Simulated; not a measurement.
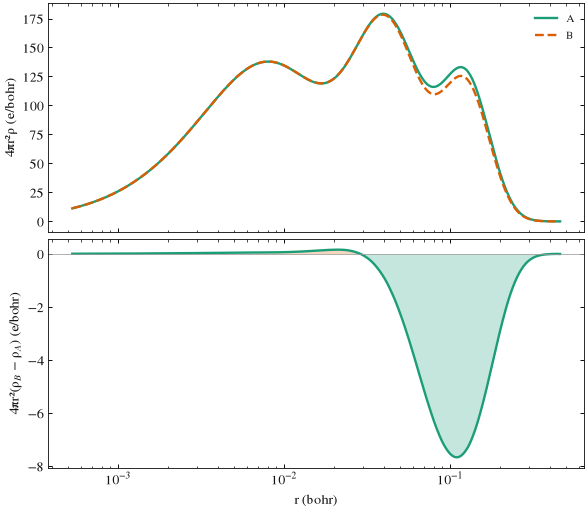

Two charge states of americium were computed: Am⁷¹⁺ in [Ar] 3d6 (high spin); Am⁷⁰⁺ in [Ar] 3d7 (high spin). Theory: scalar-relativistic Kohn-Sham, PBEsol, spin-polarised, spherical densities, finite nucleus (computed with the in-house radial solver).

The plot shows both radial densities and the radial density of run B less that of run A; on the logarithmic r axis, areas aren't charges.

Assign A and B and describe the change of the density.

Answer. A is Am⁷⁰⁺ in [Ar] 3d7 (high spin); B is Am⁷¹⁺ in [Ar] 3d6 (high spin). B holds hardly more charge than A anywhere and 1.0 electrons fewer where it is negative (most at r = 0.11 bohr), a net change of −1. The energy of B less that of A is 8672 eV.

Of two timed runs behind this, the shorter took 0.14 s of wall time and the longer 4 s, on one thread (processor not recorded).
